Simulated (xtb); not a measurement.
# Run report: C2H6ClNSi, frequency calculation (part 1 of 2)

C2H6ClNSi, SMILES CC=N[SiH2]Cl, computed with GFN2-xTB (xtb 6.7.1).

The geometry was optimised with GFN2-xTB.

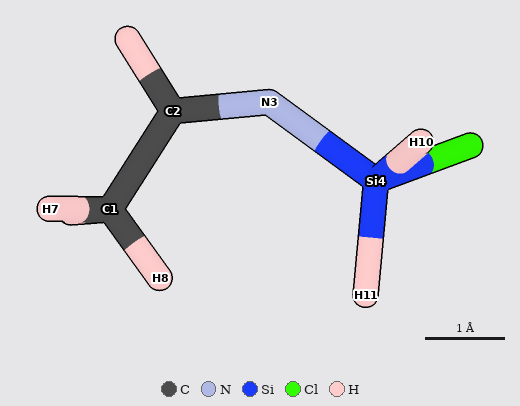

**Figure 1.** The structure as given in the input (stick view, seen at a tilt; atoms are numbered from 1 in the order of the input). Bond lengths as drawn: Cl–Si 2.02 Å, C–C 1.49 Å, C–H 1.09 Å, C–N 1.25 Å, H–Si 1.46 to 1.47 Å and N–Si 1.71 Å.

## Input (mol.xyz)
```
11

C     -0.34826500    -1.51007400     0.62891700
C      0.04963300    -0.16607900     1.13411400
N      0.31652200     0.85703700     0.46843300
Si     0.38798000     1.34568800    -1.16975900
Cl    -0.97880100     2.82326800    -1.29212700
H     -1.32064400    -1.77631800     1.04112000
H      0.36906500    -2.25303500     0.97498400
H     -0.39385700    -1.52196900    -0.45610500
H      0.11193700    -0.08476900     2.22238800
H      1.73435400     1.88300100    -1.30598900
H      0.07206600     0.40325000    -2.24597700
```

## File xcontrol
```
$symmetry
   desy=0.05
$end
```

Launched with:
```bash
xtb mol.xyz -I xcontrol --chrg 0 --gfn 2 --hess > xtb.out 2> xtb.err
```

## What the program printed
```
* xtb version 6.7.1
   ID    Z sym.   atoms
    1    6 C      1, 2
    2    7 N      3
    3   14 Si     4
    4   17 Cl     5
    5    1 H      6-11

           -------------------------------------------------
          |                Calculation Setup                |
           -------------------------------------------------

          program call               : xtb mol.xyz -I xcontrol --chrg 0 --gfn 2 --hess
          coordinate file            : mol.xyz
          omp threads                :                     1

           -------------------------------------------------
          |                 G F N 2 - x T B                 |
           -------------------------------------------------

      * Hamiltonian:
        H0-scaling (s, p, d)           1.850000    2.230000    2.230000
        zeta-weighting                 0.500000
      * Dispersion:
        s8                             2.700000
        a1                             0.520000
        a2                             5.000000
        s9                             5.000000
      * Repulsion:
        kExp                           1.500000    1.000000
        rExp                           1.000000
      * Coulomb:
        alpha                          2.000000
        third order                    shell-resolved
        anisotropic                    true
        a3                             3.000000
        a5                             4.000000
        cn-shift                       1.200000
        cn-exp                         4.000000
        max-rad                        5.000000

          ...................................................
          :                      SETUP                      :
          :.................................................:
          :  # basis functions                  38          :
          :  # atomic orbitals                  36          :
          :  # shells                           18          :
          :  # electrons                        30          :
          :  max. iterations                   250          :
          :  Hamiltonian                  GFN2-xTB          :
          :  restarted?                      false          :
          :  GBSA solvation                  false          :
          :  PC potential                    false          :
          :  electronic temp.          300.0000000     K    :
          :  accuracy                    1.0000000          :
          :  -> integral cutoff          0.2500000E+02      :
          :  -> integral neglect         0.1000000E-07      :
          :  -> SCF convergence          0.1000000E-05 Eh   :
          :  -> wf. convergence          0.1000000E-03 e    :
          :  Broyden damping             0.4000000          :
          :  net charge                          0          :
          :  unpaired electrons                  0          :
          ...................................................

 iter      E             dE          RMSdq      gap      omega  full diag
   1    -16.7098842 -0.167099E+02  0.656E+00    3.49       0.0  T
   2    -16.7633346 -0.534504E-01  0.323E+00    3.25       1.0  T
   3    -16.7641096 -0.774969E-03  0.178E+00    3.06       1.0  T
   4    -16.7674386 -0.332896E-02  0.762E-01    3.06       1.0  T
   5    -16.7676121 -0.173497E-03  0.369E-01    2.98       1.0  T
   6    -16.7679171 -0.305030E-03  0.159E-01    3.03       1.0  T
   7    -16.7679993 -0.822158E-04  0.739E-02    3.00       1.0  T
   8    -16.7680045 -0.516093E-05  0.458E-02    3.02       1.0  T
   9    -16.7680102 -0.571808E-05  0.328E-02    3.01       1.0  T
  10    -16.7680149 -0.474468E-05  0.128E-02    3.01       2.3  T
  11    -16.7680158 -0.875816E-06  0.619E-03    3.01       4.9  T
  12    -16.7680159 -0.932994E-07  0.246E-03    3.01      12.2  T
  13    -16.7680159 -0.151248E-07  0.151E-03    3.01      20.0  T
  14    -16.7680159 -0.116864E-07  0.573E-04    3.01      52.6  T
  15    -16.7680159 -0.129672E-08  0.331E-04    3.01      91.1  T

   *** convergence criteria satisfied after 15 iterations ***

         #    Occupation            Energy/Eh            Energy/eV
      -------------------------------------------------------------
         1        2.0000           -1.0403770             -28.3101
       ...           ...                  ...                  ...
         9        2.0000           -0.4715361             -12.8312
        10        2.0000           -0.4680830             -12.7372
        11        2.0000           -0.4425278             -12.0418
        12        2.0000           -0.4381757             -11.9234
        13        2.0000           -0.4180490             -11.3757
        14        2.0000           -0.4117487             -11.2043
        15        2.0000           -0.3793718             -10.3232 (HOMO)
        16                         -0.2686300              -7.3098 (LUMO)
        17                         -0.1701717              -4.6306
        18                         -0.1645643              -4.4780
        19                         -0.1289191              -3.5081
        20                         -0.0328336              -0.8934
       ...                                ...                  ...
        36                          0.8091369              22.0177
      -------------------------------------------------------------
                  HL-Gap            0.1107418 Eh            3.0134 eV
             Fermi-level           -0.3240009 Eh           -8.8165 eV

 SCC (total)                   0 d,  0 h,  0 min,  0.011 sec
 SCC setup                      ...        0 min,  0.000 sec (  1.094%)
 Dispersion                     ...        0 min,  0.000 sec (  0.580%)
 classical contributions        ...        0 min,  0.000 sec (  0.196%)
 integral evaluation            ...        0 min,  0.002 sec ( 15.173%)
 iterations                     ...        0 min,  0.006 sec ( 54.473%)
 molecular gradient             ...        0 min,  0.003 sec ( 27.589%)
 printout                       ...        0 min,  0.000 sec (  0.814%)

         :::::::::::::::::::::::::::::::::::::::::::::::::::::
         ::                     SUMMARY                     ::
         :::::::::::::::::::::::::::::::::::::::::::::::::::::
         :: total energy             -16.590359947265 Eh    ::
         :: gradient norm              0.000022921096 Eh/a0 ::
         :: HOMO-LUMO gap              3.013436412853 eV    ::
         ::.................................................::
         :: SCC energy               -16.768006435914 Eh    ::
         :: -> isotropic ES            0.029169281453 Eh    ::
         :: -> anisotropic ES          0.002249140749 Eh    ::
         :: -> anisotropic XC          0.009722989805 Eh    ::
         :: -> dispersion             -0.007045479463 Eh    ::
         :: repulsion energy           0.177646488649 Eh    ::
         :: add. restraining           0.000000000000 Eh    ::
         :: total charge              -0.000000000000 e     ::
         :::::::::::::::::::::::::::::::::::::::::::::::::::::

           -------------------------------------------------
          |                Numerical Hessian                |
           -------------------------------------------------
step length          :   0.00500
SCC accuracy         :   0.30000
Hessian scale factor :   1.00000
frozen atoms in %    :   0.00000    0
RMS gradient         :   0.00002
estimated CPU  time      0.01 min

writing file <hessian>.

 projected vibrational frequencies (cm⁻¹)
eigval :       -0.00    -0.00    -0.00     0.00     0.00     0.00
eigval :       39.28   111.74   146.57   171.88   324.26   483.93
eigval :      504.24   535.90   605.37   718.32   757.13   791.60
eigval :      803.14   984.52  1011.24  1107.55  1333.44  1372.56
eigval :     1452.34  1456.01  1783.86  2213.44  2313.00  2912.52
eigval :     3009.46  3020.96  3061.52
           -------------------------------------------------
          |                Property Printout                |
           -------------------------------------------------

    * Orbital Energies and Occupations

         #    Occupation            Energy/Eh            Energy/eV
      -------------------------------------------------------------
         1        2.0000           -1.0403772             -28.3101
       ...           ...                  ...                  ...
         3        2.0000           -0.6526715             -17.7601
         4        2.0000           -0.6209530             -16.8970
         5        2.0000           -0.5581760             -15.1887
         6        2.0000           -0.5264685             -14.3259
         7        2.0000           -0.5209264             -14.1751
         8        2.0000           -0.4947309             -13.4623
         9        2.0000           -0.4715349             -12.8311
        10        2.0000           -0.4680818             -12.7372
        11        2.0000           -0.4425272             -12.0418
        12        2.0000           -0.4381751             -11.9234
        13        2.0000           -0.4180492             -11.3757
        14        2.0000           -0.4117487             -11.2043
        15        2.0000           -0.3793701             -10.3232 (HOMO)
        16                         -0.2686283              -7.3097 (LUMO)
        17                         -0.1701694              -4.6305
        18                         -0.1645622              -4.4780
        19                         -0.1289168              -3.5080
        20                         -0.0328321              -0.8934
        21                          0.0027177               0.0740
        22                          0.0204999               0.5578
        23                          0.0401195               1.0917
        24                          0.0403409               1.0977
        25                          0.0520009               1.4150
        26                          0.0684827               1.8635
       ...                                ...                  ...
        36                          0.8091386              22.0178
      -------------------------------------------------------------
                  HL-Gap            0.1107419 Eh            3.0134 eV
             Fermi-level           -0.3239992 Eh           -8.8165 eV

     #   Z          covCN         q      C6AA      α(0)
     1   6 C        3.754    -0.128    23.005     6.839
     2   6 C        2.849     0.097    25.844     8.332
     3   7 N        1.734    -0.279    28.018     7.832
     4  14 Si       3.500     0.501   100.566    19.406
     5  17 Cl       0.805    -0.274   107.783    15.882
     6   1 H        0.925     0.070     2.086     2.258
     7   1 H        0.925     0.067     2.116     2.275
     8   1 H        0.925     0.054     2.274     2.358
     9   1 H        0.924     0.048     2.342     2.393
    10   1 H        0.920    -0.078     4.838     3.440
    11   1 H        0.918    -0.078     4.848     3.444

 Mol. C6AA /au·bohr⁶  :       2084.356621
 Mol. C8AA /au·bohr⁸  :      69648.991369
 Mol. α(0) /au        :         74.459360

Wiberg/Mayer (AO) data.
largest (>0.10) Wiberg bond orders for each atom
```

Cost: the xtb run behind this (11 atoms in its input) took 0.51 s of wall time on one thread of Intel Xeon at 2.7 GHz. The host was shared with other jobs, which can slow a run.
